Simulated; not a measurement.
# Hg3SI: what a guessed cell relaxes into

The task: take a trial cell of Hg3SI to zero force and stress.

Program: an electronic-structure code. Level of theory: DFT PBE, scalar-relativistic, plane waves, PAW. These are calculated values, not measurements.

**1. The starting structure**

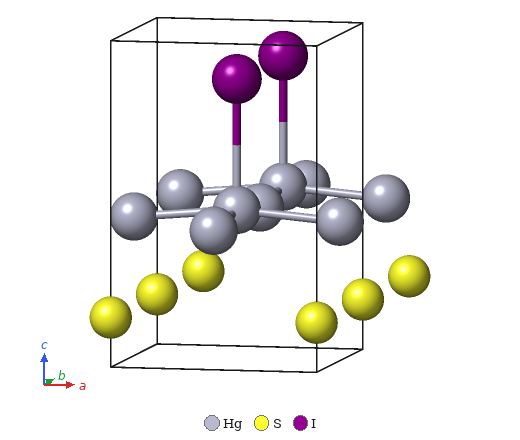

Start, viewed slightly off an axis; mercury light grey, sulfur yellow, iodine purple. 1×2×1 cells are drawn. Atoms on the faces are drawn again on the opposite ones.

As a file:

```xyz
5
Lattice="4.9213 0.0000 0.0000 0.0000 4.9213 0.0000 0.0000 0.0000 7.6613" Properties=species:S:1:pos:R:3 pbc="T T T"
Hg    0.0000    2.4606    3.2655
Hg    2.4606    0.0000    3.2655
Hg    2.4606    2.4606    3.4824
S     0.0000    0.0000    1.1663
I     2.4606    2.4606    6.5545
```

A structure generator made this guess: random cell by space group and Wyckoff sites (P4mm, No. 99). Lengths come from tabulated atomic sizes and are only a guess.

**2. The guess as it stands, on a coarse mesh**

The input, input.yaml:

```yaml
crystal:
  lattice:
    - [4.9212839, 0.0, 0.0]
    - [0.0, 4.9212839, 0.0]
    - [0.0, 0.0, 7.66125758]
  atoms:
    - { symbol: Hg, position: [0.0, 0.5, 0.42623383] }
    - { symbol: Hg, position: [0.5, 0.0, 0.42623383] }
    - { symbol: Hg, position: [0.5, 0.5, 0.45455224] }
    - { symbol: S, position: [0.0, 0.0, 0.15223162] }
    - { symbol: I, position: [0.5, 0.5, 0.85553223] }
basis:
  ecutwfc: 420
kpoints:
  mp_grid: { grid: [4, 4, 2] }
hamiltonian:
  xc: pbe
scf:
  occupations: { method: gaussian, width: 0.1 }
  lower_state_search: "off"
output:
  forces: true
  stress: true
  eigenvalues: true
```

Launch:

```bash
dft run input.yaml --threads 1 --pin off --max-ram 2560MiB --backend cpu --events-out ev --progress --plain --runs-dir out
```

What it wrote, cut to the lines that bear on the results:

```text
Warning: RAYON_NUM_THREADS=1 ignored (pool sized by the plan → 1); use --threads N
[...]
Pseudopotentials: kind: paw
Pseudopotential: Hg, paw, valence charge 20, recommended cutoff 420 eV (normal), Hg.paw
Pseudopotential: S, paw, valence charge 6, recommended cutoff 420 eV (normal), S.paw
Pseudopotential: I, paw, valence charge 17, recommended cutoff 420 eV (normal), I.paw
Functional definition: PBE
[...]
Crystal: 5 atoms, lattice volume = 185.548 Å³
Basis set: ecut = 420 eV, 3653 PW (Γ), exchange–correlation on 72×72×108 points (8 copies of the dense FFT grid, shifted against one another)
Bands: 50, of which v1, the nominal top of the filled ones, is band 42 counted from 1 (41 counted from 0)
Symmetry: 8 space group operations
[...]
SCF converged after 10 iterations
Free energy (F): -49851.551401 eV
[...]
E sigma→0 (E₀):  -49851.528145 eV
Entropy (-TS):   -0.046513 eV (-9.303 meV/atom)
Fermi energy:    5.240369 eV
[...]
--- Forces (eV/Å), atoms counted from 1 ---
  atom   1  Hg     0.00000000     0.00000000    -1.01329404
  atom   2  Hg     0.00000000     0.00000000    -1.01329404
  atom   3  Hg    -0.00000000     0.00000000     1.14912941
  atom   4  S     -0.00000000     0.00000000     0.79929696
  atom   5  I      0.00000000     0.00000000     0.07792110
[...]
--- Stress (GPa, compression-positive) ---
       10.900469       0.000000       0.000000
        0.000000      10.900469       0.000000
        0.000000       0.000000      -2.750479
  P = ⅓ Tr σ = 6.3502 GPa (63.502 kbar)
--- Band table (eV; the first three rows and the last of 12) ---
[...]
```

Run time: 3.1 s. Hardware: 1 thread of AMD EPYC 9R45 (Zen 5), shared host; peak memory 0.48 GiB.

From the probe: pressure 6.4 GPa, largest force 1.15 eV/Å, gap on this mesh none (metal). A cheap, loose relaxation comes first.

**3. Coarse relaxation**

Changes to input.yaml since step 2:

```diff
@@ -24 +24,6 @@
   eigenvalues: true
+relax:
+  adjacent_minimum: "off"
+  f_tol: 0.04
+  max_steps: 70
+  cell: { stress_tol: 0.4 }
```

Launch:

```bash
dft run input.yaml --threads 1 --pin off --max-ram 2560MiB --backend cpu --events-out ev --progress --plain --runs-dir out
```

What it wrote:

```text
Warning: RAYON_NUM_THREADS=1 ignored (pool sized by the plan → 1); use --threads N
Engine: dft, x86_64-unknown-linux-gnu
[... 5 set-up lines as earlier in the session ...]
  parameter kappa = 0.804
  parameter beta = 0.06672455060314922
  exchange = pbe_x(kappa = kappa, mu = beta*pi^2/3)
  correlation = pbe_c(beta = beta)
Crystal: 5 atoms, lattice volume = 185.548 Å³
Basis set: ecut = 420 eV, 3653 PW (Γ), exchange–correlation on 72×72×108 points (8 copies of the dense FFT grid, shifted against one another)
Bands: 50, of which v1, the nominal top of the filled ones, is band 42 counted from 1 (41 counted from 0)
[... 1 set-up line as earlier in the session ...]
Space group: P4mm (ITA 99), of the structure as read, at distance tolerance 5.7e-5 Å
k-points: 12 of 32
Non-local potential: Hg, projectors of the file, l = 0: 3, l = 1: 2, l = 2: 2, l = 3: 1
Non-local potential: S, projectors of the file, l = 0: 2, l = 1: 2, l = 2: 2
Non-local potential: I, projectors of the file, l = 0: 2, l = 1: 2, l = 2: 2, l = 3: 2
PAW form: soft (Blöchl's): semilocal exchange-correlation on the pseudo side does not see the compensation charge
PAW one-centre angular grid: Hg, 590 points (default); XC on 64 Gauss nodes
PAW one-centre angular grid: S, 110 points (default); XC on 64 Gauss nodes
PAW one-centre angular grid: I, 590 points (default); XC on 64 Gauss nodes
Initial density: superposition of atomic densities (neutral atoms: chi_scale 0, normalization atom), corrected by the library's trained network
Initial wavefunctions: pseudopotential atomic-orbital guess
Functional: x = pbe(κ = 0.804, μ = 0.2195149727645171), c = pbe(β = 0.06672455060314922)
SCF iter   1: F=—  HF=-49851.558970 eV  |F-HF|=—  |Δ(HF+E_count)|=         —  Δρ=3.08e-3  dr2=6.32e-2  ethr=1.77e-3  ⟨swp⟩=9.0  Hψ=2628  notcnv=0  defer=8
preconditioner: auto → LDOS  [metal: Δε(μ)=0.021 eV  Ē_g=10.515 eV  σ=0.100 eV  W_gap=0.12  n_scr=36 (ndim 8)  ℏωp=19.1 eV  f_vac=0.242  D(μ)=9.01/eV (n_scr^D=74)  β→1.0]
SCF iter   2: F=—  HF=-49851.553507 eV  |F-HF|=—  |Δ(HF+E_count)|=   5.46e-3  Δρ=2.03e-3  dr2=1.28e-2  ethr=7.61e-5  ⟨swp⟩=2.0  Hψ=812  notcnv=0  defer=17
SCF iter   3: F=—  HF=-49851.552410 eV  |F-HF|=—  |Δ(HF+E_count)|=   1.10e-3  Δρ=1.45e-3  dr2=7.91e-3  ethr=1.54e-5  ⟨swp⟩=2.0  Hψ=863  notcnv=0  defer=17
SCF iter   4: F=—  HF=-49851.551289 eV  |F-HF|=—  |Δ(HF+E_count)|=   1.12e-3  Δρ=5.02e-4  dr2=9.77e-4  ethr=9.53e-6  ⟨swp⟩=2.0  Hψ=638  notcnv=0  defer=17
SCF iter   5: F=—  HF=-49851.551218 eV  |F-HF|=—  |Δ(HF+E_count)|=   7.09e-5  Δρ=1.96e-4  dr2=1.99e-4  ethr=1.18e-6  ⟨swp⟩=1.2  Hψ=572  notcnv=0  defer=17
SCF iter   6: F=—  HF=-49851.551214 eV  |F-HF|=—  |Δ(HF+E_count)|=   4.60e-6  Δρ=9.90e-5  dr2=6.63e-5  ethr=2.40e-7  ⟨swp⟩=1.5  Hψ=592  notcnv=0  defer=17
SCF iter   7: F=—  HF=-49851.551405 eV  |F-HF|=—  |Δ(HF+E_count)|=   1.91e-4  Δρ=6.03e-5  dr2=1.56e-5  ethr=7.99e-8  ⟨swp⟩=2.5  Hψ=832  notcnv=0  defer=17
SCF iter   8: F=—  HF=-49851.551403 eV  |F-HF|=—  |Δ(HF+E_count)|=   2.02e-6  Δρ=2.84e-5  dr2=6.92e-6  ethr=1.88e-8  ⟨swp⟩=2.2  Hψ=785  notcnv=0  defer=17
SCF iter   9: F=—  HF=-49851.551402 eV  |F-HF|=—  |Δ(HF+E_count)|=   9.26e-7  Δρ=1.51e-5  dr2=1.20e-6  ethr=8.33e-9  ⟨swp⟩=1.3  Hψ=574  notcnv=0  defer=17
SCF iter  10: F=-49851.551401 eV  HF=-49851.551402 eV  |F-HF|=6.91e-8  |Δ(HF+E_count)|=   1.02e-7  Δρ=5.43e-6  dr2=8.49e-8  ethr=1.20e-10  ⟨swp⟩=11.6  Hψ=2927  notcnv=0
SCF 1 converged in 10 iterations: F = -49851.551401 eV  dr2 = 8.49e-8
relax step   1: F+E_penalty+E_count = -49851.55140145 eV  Δ(F+E_penalty+E_count) = +0.000e0 eV  max|allowed force component| = 1.149e0 eV/Å  Δτ_max = 0.0000 Å  P = +6.350 GPa  Ω = 185.548 Å³  (10 SCF iters, dr2 threshold 1.00e-7 eV, accepted)
[... from here on, the SCF cycles and remarks between the steps are left out ...]
relax step   2: F+E_penalty+E_count = -49852.70631313 eV  Δ(F+E_penalty+E_count) = -1.155e0 eV  max|allowed force component| = 1.015e0 eV/Å  Δτ_max = 0.1080 Å  P = +1.361 GPa  Ω = 201.648 Å³  energy of the carried Pulay correction = -2.680e-3 eV  (10 SCF iters, dr2 threshold 5.00e-7 eV, accepted)
relax step   3: F+E_penalty+E_count = -49853.49894260 eV  Δ(F+E_penalty+E_count) = -7.926e-1 eV  max|allowed force component| = 1.229e0 eV/Å  Δτ_max = 0.1949 Å  P = -0.029 GPa  Ω = 206.483 Å³  energy of the carried Pulay correction = -3.442e-3 eV  (9 SCF iters, dr2 threshold 5.00e-7 eV, accepted)
relax step   4: F+E_penalty+E_count = -49854.19155781 eV  Δ(F+E_penalty+E_count) = -6.926e-1 eV  max|allowed force component| = 9.314e-1 eV/Å  Δτ_max = 0.1951 Å  P = -0.699 GPa  Ω = 208.087 Å³  energy of the carried Pulay correction = -3.691e-3 eV  (8 SCF iters, dr2 threshold 5.00e-7 eV, accepted)
relax step   5: F+E_penalty+E_count = -49854.64373277 eV  Δ(F+E_penalty+E_count) = -4.522e-1 eV  max|allowed force component| = 5.748e-1 eV/Å  Δτ_max = 0.1950 Å  P = -0.520 GPa  Ω = 207.100 Å³  energy of the carried Pulay correction = -3.538e-3 eV  (7 SCF iters, dr2 threshold 5.00e-7 eV, accepted)
relax step   6: F+E_penalty+E_count = -49854.88679120 eV  Δ(F+E_penalty+E_count) = -2.431e-1 eV  max|allowed force component| = 4.572e-1 eV/Å  Δτ_max = 0.2000 Å  P = -0.661 GPa  Ω = 206.195 Å³  energy of the carried Pulay correction = -3.397e-3 eV  (7 SCF iters, dr2 threshold 5.00e-7 eV, accepted)
relax step   7: F+E_penalty+E_count = -49855.01773526 eV  Δ(F+E_penalty+E_count) = -1.309e-1 eV  max|allowed force component| = 4.331e-1 eV/Å  Δτ_max = 0.1949 Å  P = -0.500 GPa  Ω = 200.499 Å³  energy of the carried Pulay correction = -2.496e-3 eV  (7 SCF iters, dr2 threshold 5.00e-7 eV, accepted)
relax step   8: F+E_penalty+E_count = -49855.12736138 eV  Δ(F+E_penalty+E_count) = -1.096e-1 eV  max|allowed force component| = 3.296e-1 eV/Å  Δτ_max = 0.1937 Å  P = +0.096 GPa  Ω = 195.189 Å³  energy of the carried Pulay correction = -1.632e-3 eV  (6 SCF iters, dr2 threshold 5.00e-7 eV, accepted)
relax step   9: F+E_penalty+E_count = -49855.24632239 eV  Δ(F+E_penalty+E_count) = -1.190e-1 eV  max|allowed force component| = 2.714e-1 eV/Å  Δτ_max = 0.2000 Å  P = +0.196 GPa  Ω = 200.909 Å³  energy of the carried Pulay correction = -2.562e-3 eV  (7 SCF iters, dr2 threshold 5.00e-7 eV, accepted)
relax step  10: F+E_penalty+E_count = -49855.34197287 eV  Δ(F+E_penalty+E_count) = -9.565e-2 eV  max|allowed force component| = 1.994e-1 eV/Å  Δτ_max = 0.1947 Å  P = -0.036 GPa  Ω = 206.396 Å³  energy of the carried Pulay correction = -3.429e-3 eV  (7 SCF iters, dr2 threshold 5.00e-7 eV, accepted)
relax step  11: F+E_penalty+E_count = -49855.35701597 eV  Δ(F+E_penalty+E_count) = -1.504e-2 eV  max|allowed force component| = 3.118e-1 eV/Å  Δτ_max = 0.1949 Å  P = -0.553 GPa  Ω = 210.109 Å³  energy of the carried Pulay correction = -4.001e-3 eV  (7 SCF iters, dr2 threshold 5.00e-7 eV, accepted)
relax step  12: F+E_penalty+E_count = -49855.37699657 eV  Δ(F+E_penalty+E_count) = -1.998e-2 eV  max|allowed force component| = 2.359e-1 eV/Å  Δτ_max = 0.0198 Å  P = -0.353 GPa  Ω = 209.814 Å³  energy of the carried Pulay correction = -3.956e-3 eV  (5 SCF iters, dr2 threshold 5.00e-7 eV, accepted)
relax step  13: F+E_penalty+E_count = -49855.39334829 eV  Δ(F+E_penalty+E_count) = -1.635e-2 eV  max|allowed force component| = 4.520e-2 eV/Å  Δτ_max = 0.0828 Å  P = -0.065 GPa  Ω = 212.773 Å³  energy of the carried Pulay correction = -4.406e-3 eV  (6 SCF iters, dr2 threshold 5.00e-7 eV, accepted)
relax step  14: F+E_penalty+E_count = -49855.39471350 eV  Δ(F+E_penalty+E_count) = -1.365e-3 eV  max|allowed force component| = 5.475e-3 eV/Å  Δτ_max = 0.0216 Å  P = +0.039 GPa  Ω = 210.735 Å³  energy of the carried Pulay correction = -4.097e-3 eV  (6 SCF iters, dr2 threshold 1.28e-7 eV, accepted)
relax step  15: F+E_penalty+E_count = -49855.39765566 eV  Δ(F+E_penalty+E_count) = -2.942e-3 eV  max|allowed force component| = 5.459e-3 eV/Å  Δτ_max = 0.0000 Å  P = +0.033 GPa  Ω = 210.735 Å³  stress off target by 4.91e-2 GPa  SCF on the basis re-selected at this cell (its energy is not comparable with the rows above)  (7 SCF iters)
basis re-selected at this cell: Δ(F+E_penalty+E_count) = -2.942e-3 eV, ΔP = -0.006 GPa vs the last step (what re-selecting the basis moved, of the pressure what is left beyond the Pulay correction that the steps carried, after the strain that the cell walked since its last selection, with what the two solves' SCF thresholds leave and, on support functions, any second-order correction that the steps lacked; it is no measure of the basis error at this ecutwfc). The dense FFT grid was sized anew with the basis: this SCF ran on 36×36×60 points, the steps before it on 36×36×54, so part of this shift can come from that change (see relax.cell in the input reference). This SCF's stress stands 4.91e-2 GPa from its target on what of the cell is left free (relax.cell.stress_tol is 4.00e-1 GPa) and its largest allowed force component is 5.46e-3 eV/Å (relax.f_tol is 4.00e-2 eV/Å): within both
SCF converged after 7 iterations
Free energy (F): -49855.397656 eV
Harris-Foulkes:  -49855.397656 eV  (|F-HF|=5.14e-9)
Internal energy: -49855.391268 eV  (E = F + TS)
E sigma→0 (E₀):  -49855.394462 eV
Entropy (-TS):   -0.006388 eV (-1.278 meV/atom)
Fermi energy:    5.262714 eV
--- Per-component energies (eV) ---
  E_band       = -2144.140181
  E_kinetic    = 2105.051097
  E_local      = -16179.230843  (includes V_loc(G=0)·N_el)
  E_nonlocal   = 157.307060
  E_hartree    = 7261.093602
  E_xc         = -883.426915
  E_vxc        = -998.414791  (∫ρ·V_xc dr)
  E_paw        = -35252.204950  (= ΣΔE_a)
  E_vpaw       = -1751.044836  (= ΣTr[D̂ρ^β])
  E_aug_tail   = 0.002775  (compensation charges beyond the density's cutoff)
  E_ewald      = -7063.983093
  E_smearing   = -0.006388  (= −TS)
  E_closure    = 0.000000  (closes the sum)
  Σ components = -49855.397656   (vs F -49855.397656, Δ=0.00e0)
--- Forces (eV/Å), atoms counted from 1 ---
  atom   1  Hg     0.00000000    -0.00000000     0.00203295
  atom   2  Hg    -0.00000000     0.00000000     0.00203295
  atom   3  Hg     0.00000000     0.00000000     0.00546637
  atom   4  S     -0.00000000    -0.00000000    -0.00473484
  atom   5  I     -0.00000000    -0.00000000    -0.00476130
  max |Σ_I F_I| component: 3.61e-5 eV/Å
--- Stress (GPa, compression-positive) ---
        0.049146      -0.000000       0.000000
       -0.000000       0.049146       0.000000
        0.000000       0.000000       0.001241
  P = ⅓ Tr σ = 0.0332 GPa (0.332 kbar)
--- Band table (eV; the first three rows and the last of 12) ---
  k-point 0: bands = ["-109.8501", "-109.8500", "-108.7565", "-58.3677", "-58.3677", "-58.2905", "-58.2905", "-58.2776", "-58.2771", "-57.2131", "-57.2075", "-57.2075", "-39.9626", "-39.9559", "-39.9559", "-39.9342", "-39.9340", "-8.6590", "-7.5371", "-2.3148", "-2.1173", "-2.1173", "-2.0481", "-1.8010", "-1.7037", "-1.7037", "-1.6640", "-1.5014", "-1.3122", "-0.6604", "-0.6518", "-0.6158", "-0.6158", "-0.6039", "0.8227", "1.2284", "1.2284", "1.6697", "3.1080", "3.1080", "3.1951", "3.2127", "5.4146", "7.6719", "9.2622", "9.2622", "9.2676", "10.1381", "10.1381", "10.6218"]
[... 3 lines left out ...]
--- Relaxed structure (14 steps of the walk, 14 accepted, 1 SCFs on fresh bases) ---
  F+E_penalty+E_count = -49855.39765566 eV   max|allowed force component| = 5.459e-3 eV/Å   (the final SCF, on the basis selected at the relaxed cell)
  cell:  # Å, volume = 210.7346 Å³
    - [5.059718221060416, -9.970521044312002e-34, 6.636628070120176e-33]
    - [-9.970521044312002e-34, 5.059718221060416, 0.0]
    - [1.033163665031578e-32, 0.0, 8.231580793322514]
  atoms:
    - { symbol: Hg, position: [9.734757908730379e-34, 0.5, 0.23577052691554362] }
    - { symbol: Hg, position: [0.5, -9.486889236327293e-68, 0.23577052691554362] }
    - { symbol: Hg, position: [0.5, 0.5, 0.5439771018100619] }
    - { symbol: S, position: [-8.242747274477737e-34, -1.6472184286297693e-83, 0.3089897495099275] }
    - { symbol: I, position: [0.5, 0.5, 0.990275844848923] }
```

Run time: 46 s. Hardware: 1 thread of AMD EPYC 9R45 (Zen 5), shared host; peak memory 0.53 GiB.

The steps of the relaxation:

| step | E - E(step 1) (eV/cell) | largest force component (eV/Å) | pressure (GPa) | volume (Å³) |
| --- | --- | --- | --- | --- |
| 1 | 0.0000 | 1.1492 | 6.35 | 185.55 |
| 2 | -1.1549 | 1.0146 | 1.36 | 201.65 |
| 3 | -1.9475 | 1.2291 | -0.03 | 206.48 |
| 4 | -2.6402 | 0.9314 | -0.70 | 208.09 |
| 5 | -3.0923 | 0.5748 | -0.52 | 207.10 |
| 6 | -3.3354 | 0.4572 | -0.66 | 206.19 |
| 7 | -3.4663 | 0.4331 | -0.50 | 200.50 |
| 8 | -3.5760 | 0.3296 | 0.10 | 195.19 |
| 9 | -3.6949 | 0.2714 | 0.20 | 200.91 |
| 10 | -3.7906 | 0.1994 | -0.04 | 206.40 |
| 11 | -3.8056 | 0.3118 | -0.55 | 210.11 |
| 12 | -3.8256 | 0.2359 | -0.35 | 209.81 |
| 13 | -3.8419 | 0.0452 | -0.06 | 212.77 |
| 14 | -3.8433 | 0.0055 | 0.04 | 210.73 |
| 15 | -3.8463 | 0.0055 | 0.03 | 210.73 |

Step 1 is the start. Step 15 repeats the geometry before it on a plane-wave basis chosen anew for that cell, so its energy need not be comparable with the rows above.

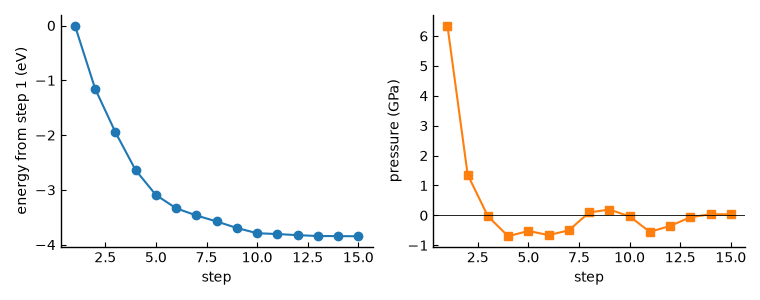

Energy and pressure along the relaxation.

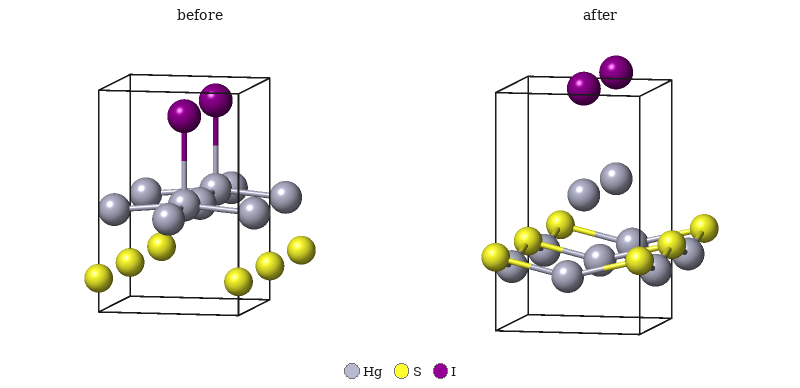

The structure before (left) and after (right) the relaxation, drawn at the same scale.

|  | before | after | change |
| --- | --- | --- | --- |
| a (Å) | 4.921 | 5.060 | +2.8 % |
| b (Å) | 4.921 | 5.060 | +2.8 % |
| c (Å) | 7.661 | 8.232 | +7.4 % |
| volume (Å³/atom) | 37.11 | 42.15 | +13.6 % |
| shortest distance (Å) | 2.470 | 2.601 | +5.3 % |
| space group (0.01 Å) | P4mm | P4mm | same |

The end holds layers, chains or molecules that no bond joins, and this functional has no dispersion term, so the space between them comes out too large.

Forces and stress were held to the start's 8 operations: a distortion of lower symmetry was not tested.

(Continued in part 2 of 3.)
